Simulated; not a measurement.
# Structure: Free-standing triangular Fe monolayer, spacing 2.671 A

Free-standing triangular Fe monolayer, spacing 2.671 A; a = 2.671 Å in the plane. The picture shows the structure after relaxing the atoms with PBE.

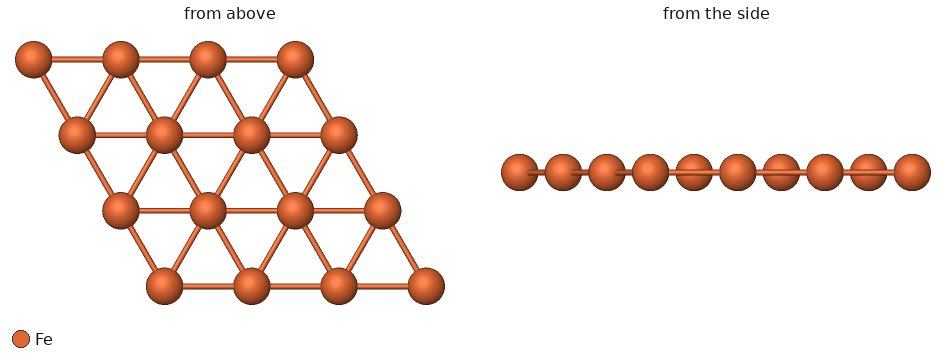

All atoms lie in one plane. Around each Fe lie six Fe, 2.67 Å away.

Measured cost: 1.7 s on 4 threads of Arm Neoverse V1, shared host (relaxation of atoms, PBE, spin-polarised, Fe, 1 atom, k-mesh 16×16×1, cutoff 420 eV).
